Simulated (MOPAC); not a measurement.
# MNDOD run of SiNH4 (SMILES N[SiH2])

Aim: the adiabatic ionisation energy of SiNH4 at MNDOD, from 2 runs. 

The results are computed with MOPAC 23.2.5.

15 further runs of the same task are left out: 15 set aside as unsound or not needed.

### Step 1. The system as given

SiNH4 has 6 atoms, charge 0, and is taken as a doublet. As SMILES, `N[SiH2]`. All atoms were displaced at random from a relaxed shape. The run starts from this shape.

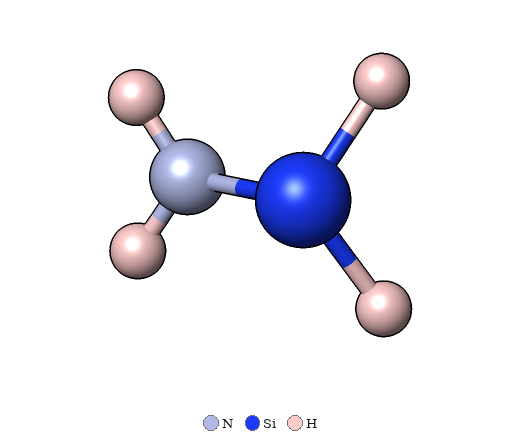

Viewed from a chosen angle; nitrogen light blue, silicon blue, hydrogen pink.

### Step 2. A geometry optimisation at MNDOD

The input, h4nsi.mop:

```
PRECISE DISP MULLIK CYCLES=300 GNORM=0.02 MNDOD AUX(PRECISION=9) THREADS=1

N[SiH2]
N     -0.056447    -0.872115     0.033192
Si     0.316512     0.798713     0.162511
H      0.554352    -1.467617    -0.476243
H     -0.495806    -1.347348     0.786915
H      0.647536     1.309971    -1.195712
H     -0.915958     1.485863     0.672693
```

Started as:

```bash
$ mopac h4nsi.mop
```

h4nsi.out:

```text
MOPAC v23.2.5
MNDOD CALCULATION RESULTS
[...]
 *  GNORM      - EXIT WHEN GRADIENT NORM DROPS BELOW 0.020
[...]
           Empirical Formula: H4 N Si  =     6 atoms
      MOLECULAR POINT GROUP   :   Cs
[...]
 CYCLE:     1 TIME:   0.004 TIME LEFT:  2.00D  GRAD.:    78.937 HEAT:  28.98829
[...]
 CYCLE:    31 TIME:   0.004 TIME LEFT:  2.00D  GRAD.:     0.007 HEAT:  24.93233
[...]
     SCF FIELD WAS ACHIEVED
[...]
                              SUM =         24.93233 KCAL/MOL = FINAL HEAT OF FORMATION
          TOTAL ENERGY            =       -349.55943 EV
          ELECTRONIC ENERGY       =       -796.33223 EV
          CORE-CORE REPULSION     =        446.77280 EV
          COSMO AREA              =         90.52 SQUARE ANGSTROMS
          COSMO VOLUME            =         76.42 CUBIC ANGSTROMS
          GRADIENT NORM           =          0.00679          =       0.00277 PER ATOM
          IONIZATION POTENTIAL    =          8.064490 EV
          ALPHA SOMO LUMO (EV)    =         -8.064  2.310
          BETA  SOMO LUMO (EV)    =        -11.183  0.378
          NO. OF ALPHA ELECTRONS  =          7
          NO. OF BETA  ELECTRONS  =          6
          MOLECULAR WEIGHT        =         46.1238         POINT GROUP:  Cs
[...]
                             CARTESIAN COORDINATES
   1    N        0.007387947    -0.899031545     0.084271170
   2   Si        0.290762463     0.826727280     0.144276690
   3    H        0.468667830    -1.523019251    -0.546721262
   4    H       -0.585277969    -1.394003643     0.719913979
   5    H        0.648268834     1.333871026    -1.136345498
   6    H       -0.843576454     1.516481073     0.656644607
           Empirical Formula: H4 N Si  =     6 atoms
      MOLECULAR POINT GROUP   :   Cs
[...]
              NET ATOMIC CHARGES AND DIPOLE CONTRIBUTIONS
  ATOM NO.   TYPE          CHARGE      No. of ELECS.   s-Pop       p-Pop       d-Pop
    1          N          -0.559691        5.5597     1.49753     4.06216
    2         Si           0.767555        3.2324     1.20235     1.79795     0.23215
    3          H           0.174580        0.8254     0.82542
    4          H           0.174581        0.8254     0.82542
    5          H          -0.278512        1.2785     1.27851
    6          H          -0.278513        1.2785     1.27851
 DIPOLE           X         Y         Z       TOTAL
 POINT-CHG.     1.216    -0.794     1.092     1.817
 HYBRID        -0.774    -0.719    -0.571     1.201
 SUM            0.441    -1.513     0.521     1.660
[...]
                    (S**2)  =    0.751793
[...]
 * JOB ENDED NORMALLY *
[...]
```

It took 0.18 s on 1 thread of Arm Neoverse N1, shared host.

Steps, from the record of the run:

```
step  energy from the first frame kept (eV)  largest force (eV/Å)
   0                                 0.0000                2.7269
   2                                -0.1337                0.7702
   4                                -0.1546                0.5230
   6                                -0.1670                0.2003
   8                                -0.1706                0.1595
  10                                -0.1723                0.0661
  12                                -0.1740                0.0702
  14                                -0.1751                0.0621
  16                                -0.1757                0.0219
  18                                -0.1758                0.0160
  20                                -0.1759                0.0066
  22                                -0.1759                0.0034
  24                                -0.1759                0.0018
  26                                -0.1759                0.0053
  28                                -0.1759                0.0100
  30                                -0.1759                0.0002
```

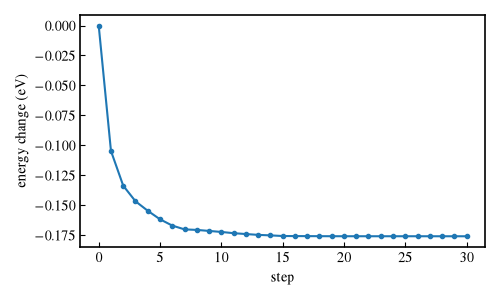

Energy along the run.

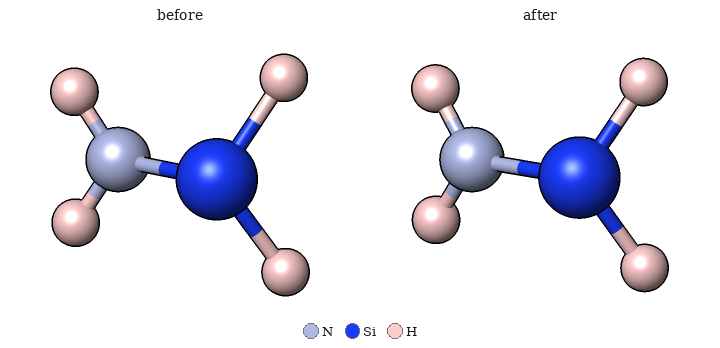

Before and after, at one scale.

After the run. Bond lengths: N1–Si2 1.750 Å, N1–H3 1.000 Å, N1–H4 1.000 Å, Si2–H5 1.423 Å, Si2–H6 1.423 Å. Angles: N1–Si2–H5 111.2°, N1–Si2–H6 111.2°, Si2–N1–H3 124.2°, Si2–N1–H4 124.2°, H5–Si2–H6 110.6°, H3–N1–H4 111.4°.

### Step 3. The singlet cation: a structure relaxation at MNDOD

The input, calc.mop:

```
disp cycles=300 gnorm=0.05 charge=1 mndod aux(precision=9) threads=1
H4NSi optimise

N      0.007388 +1    -0.899032 +1     0.084271 +1
Si     0.290762 +1     0.826727 +1     0.144277 +1
H      0.468668 +1    -1.523019 +1    -0.546721 +1
H     -0.585278 +1    -1.394004 +1     0.719914 +1
H      0.648269 +1     1.333871 +1    -1.136345 +1
H     -0.843576 +1     1.516481 +1     0.656645 +1
```

Started as:

```bash
$ mopac calc.mop
```

calc.out:

```text
MOPAC v23.2.5
MNDOD CALCULATION RESULTS
[...]
 *  GNORM      - EXIT WHEN GRADIENT NORM DROPS BELOW 0.050
[...]
           Empirical Formula: H4 N Si  =     6 atoms
      MOLECULAR POINT GROUP   :   Cs
[...]
 CYCLE:     1 TIME:   0.004 TIME LEFT:  2.00D  GRAD.:   119.032 HEAT:  206.3565
[...]
 CYCLE:    25 TIME:   0.000 TIME LEFT:  2.00D  GRAD.:     0.047 HEAT:  186.4728
[...]
     SCF FIELD WAS ACHIEVED
[...]
                              SUM =        186.47284 KCAL/MOL = FINAL HEAT OF FORMATION
          TOTAL ENERGY            =       -342.55450 EV
          ELECTRONIC ENERGY       =       -795.05631 EV
          CORE-CORE REPULSION     =        452.50180 EV
          COSMO AREA              =         90.18 SQUARE ANGSTROMS
          COSMO VOLUME            =         76.07 CUBIC ANGSTROMS
          GRADIENT NORM           =          0.04741          =       0.01935 PER ATOM
          IONIZATION POTENTIAL    =         18.191254 EV
          HOMO LUMO ENERGIES (EV) =        -18.191 -5.906
          NO. OF FILLED LEVELS    =          6
          MOLECULAR WEIGHT        =         46.1238         POINT GROUP:  C2v
[...]
                             CARTESIAN COORDINATES
   1    N        0.034587532    -0.881884085     0.104557759
   2   Si        0.142782592     0.793870039     0.024938292
   3    H        0.532589021    -1.523114927    -0.501954520
   4    H       -0.538520423    -1.393910219     0.765211389
   5    H        0.955763596     1.387176375    -0.918051627
   6    H       -0.581996576     1.572696994     0.902622666
           Empirical Formula: H4 N Si  =     6 atoms
      MOLECULAR POINT GROUP   :   C2v
[...]
              NET ATOMIC CHARGES AND DIPOLE CONTRIBUTIONS
  ATOM NO.   TYPE          CHARGE      No. of ELECS.   s-Pop       p-Pop       d-Pop
    1          N          -0.535074        5.5351     1.49420     4.04088
    2         Si           1.431084        2.5689     0.99311     1.36176     0.21405
    3          H           0.252245        0.7478     0.74775
    4          H           0.252285        0.7477     0.74772
    5          H          -0.200263        1.2003     1.20026
    6          H          -0.200277        1.2003     1.20028
 DIPOLE           X         Y         Z       TOTAL
 POINT-CHG.     0.019     0.302    -0.015     0.303
 HYBRID        -0.013    -0.206     0.010     0.206
 SUM            0.006     0.096    -0.005     0.096
[...]
 * JOB ENDED NORMALLY *
[...]
```

Run time: 0.12 s. Hardware: 1 thread of Arm Neoverse N1, shared host.

The path in brief:

```
step  energy from the first frame kept (eV)  largest force (eV/Å)
   0                                 0.0000                4.0806
   1                                -0.1721                3.3454
   2                                -0.4296                2.9065
   3                                -0.6595                3.5125
   4                                -0.6943                3.3466
   5                                -0.7781                1.6592
   6                                -0.8259                1.1126
   7                                -0.8434                0.5944
   8                                -0.8520                0.2750
   9                                -0.8561                0.2367
  10                                -0.8599                0.1261
  11                                -0.8607                0.0479
  12                                -0.8612                0.0579
  13                                -0.8616                0.0853
  14                                -0.8620                0.0447
  15                                -0.8621                0.0193
  16                                -0.8622                0.0180
  17                                -0.8622                0.0074
  18                                -0.8622                0.0080
  19                                -0.8622                0.0100
  20                                -0.8622                0.0096
  21                                -0.8622                0.0072
  22                                -0.8622                0.0051
  23                                -0.8622                0.0041
  24                                -0.8622                0.0012
```

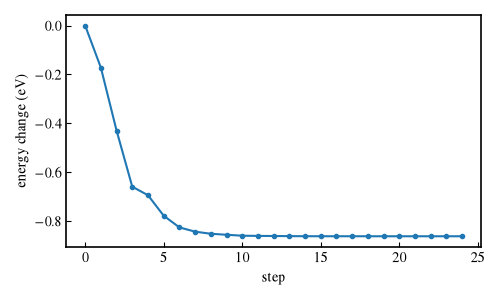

Energy along the run.

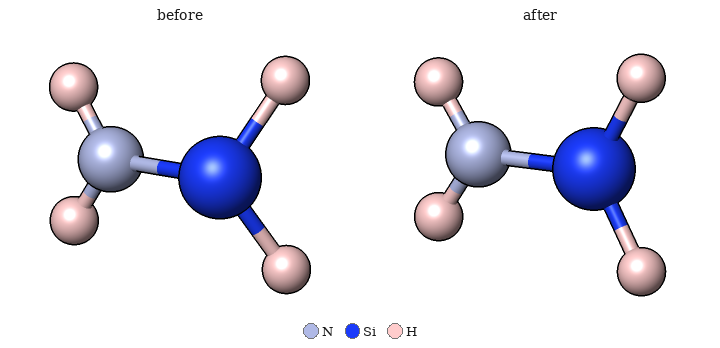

Before and after, at one scale.

After the run. Bond lengths: N1–Si2 1.681 Å, N1–H3 1.013 Å, N1–H4 1.013 Å, Si2–H5 1.379 Å, Si2–H6 1.379 Å. Angles: N1–Si2–H5 119.9°, N1–Si2–H6 119.9°, Si2–N1–H3 124.8°, Si2–N1–H4 124.8°, H5–Si2–H6 120.1°, H3–N1–H4 110.4°.

### Step 4. Outcome

At MNDOD:

| quantity | value |
| --- | --- |
| run 1, MNDOD: total energy at the end | -12.84607 Eh |
| run 1, MNDOD: dipole moment | 1.66 D |
| run 1, MNDOD: HOMO energy (over α and β) | -8.06 eV |
| run 1, MNDOD: LUMO energy (over α and β) | 0.38 eV |
| run 1, MNDOD: heat of formation | 24.9 kcal/mol |
| run 1, MNDOD: ⟨S²⟩ | 0.752 |
| singlet cation: total energy at the end | -12.58865 Eh |
| singlet cation: HOMO energy | -18.19 eV |
| singlet cation: LUMO energy | -5.91 eV |
| singlet cation: HOMO–LUMO gap | 12.29 eV |
| singlet cation: heat of formation | 186.5 kcal/mol |
| adiabatic ionisation energy (to the singlet cation, no zero-point term) | 7.005 eV |

The adiabatic ionisation energy (to the singlet cation, no zero-point term) is 7.01 eV (162 kcal/mol). The optimisation (run 1, MNDOD) took 30 steps and changed the energy by -0.176 eV. Mulliken charges (run 1, MNDOD) run from -0.88 on N1 to +1.40 on Si2. The optimisation (singlet cation) took 24 steps and changed the energy by -0.862 eV.
